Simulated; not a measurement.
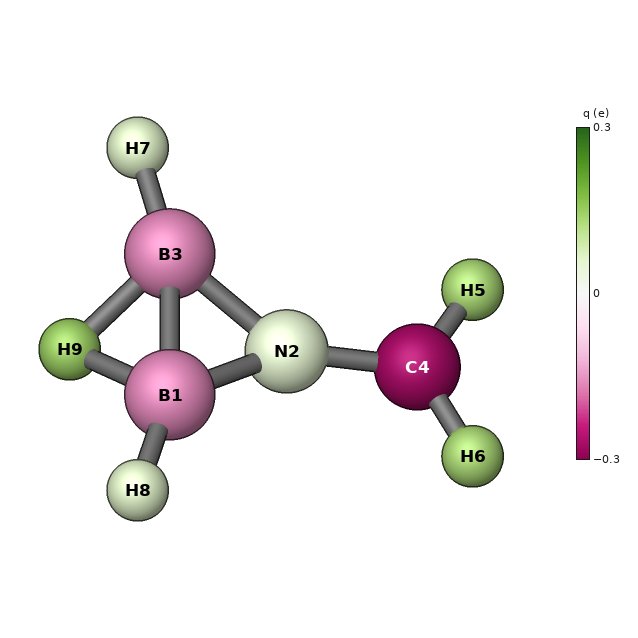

Atoms are coloured by their Mulliken charges. The computed structure is the end point of a PBE0-D4/def2-TZVP optimisation. No frequency run is at hand to confirm it as a minimum. Method: RKS PBE0-D4/def2-TZVP.

Which atom carries the highest charge (most positive or least negative)?

H9 (0.15 e).

And the lowest?

C4 (−0.27 e).

List the Mulliken charges.

```tsv
atom	value (e)
B1	−0.16
N2	0.06
B3	−0.16
C4	−0.27
H5	0.13
H6	0.13
H7	0.06
H8	0.06
H9	0.15
```

Mulliken values depend strongly on the basis set and can even reverse the polarity of a bond.

Cost: a run of the PBE0-D4/def2-TZVP calculation behind this (9 atoms in its input) took 17 s of wall time on 2 threads of Intel Xeon Platinum 8488C. The host was shared, so the time is rough. The program was a development build.
